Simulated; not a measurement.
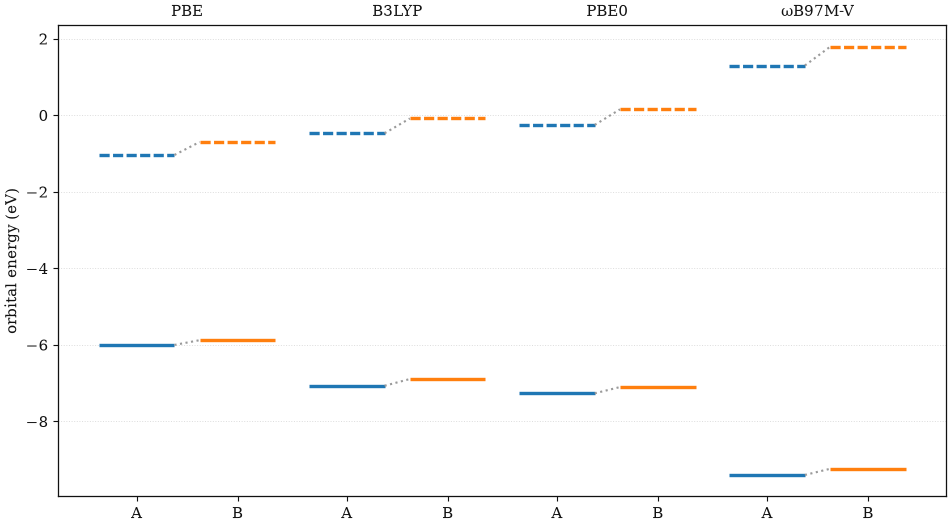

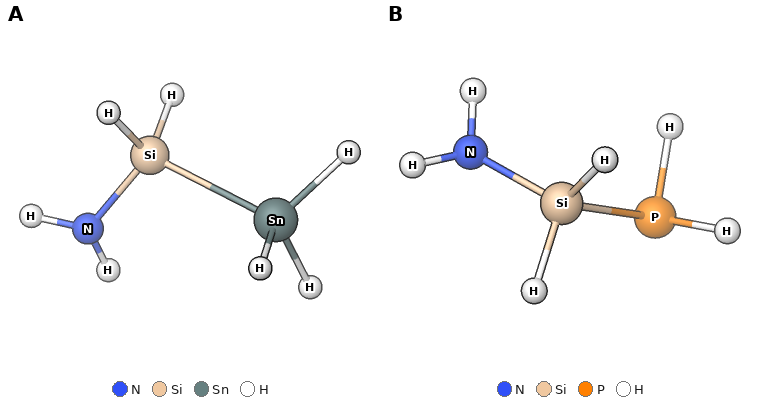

One change: A, SnSiNH₇ (SMILES N[SiH2][SnH3]), becomes B, SiPNH₆ (SMILES N[SiH2]P). SnH₃ on Si is replaced by PH₂. HOMO (solid) and LUMO (dashed) computed in def2-TZVPP at PBE0-D4/def2-TZVP geometries, both minima by their frequencies, gas phase. Empty levels above zero depend strongly on the basis.

> What does the change do to HOMO and LUMO?

PBE: the HOMO rises by 0.12 eV, the LUMO rises by 0.34 eV, and the separation goes from 4.96 to 5.18 eV. B3LYP: the HOMO rises by 0.18 eV, the LUMO rises by 0.39 eV, and the separation goes from 6.60 to 6.81 eV. PBE0: the HOMO rises by 0.16 eV, the LUMO rises by 0.41 eV, and the separation goes from 7.01 to 7.26 eV. ωB97M-V: the HOMO rises by 0.16 eV, the LUMO rises by 0.49 eV, and the separation goes from 10.70 to 11.03 eV.

> Do the functionals agree on the effect?

They agree on the direction for both levels; the HOMO shift lies between 0.12 and 0.18 eV and the LUMO shift between 0.34 and 0.49 eV, while the separations themselves differ by up to 5.8 eV between functionals.

Known limits of this run: core potentials past krypton; spin-orbit coupling is left out, and with Sn it can shift these values.
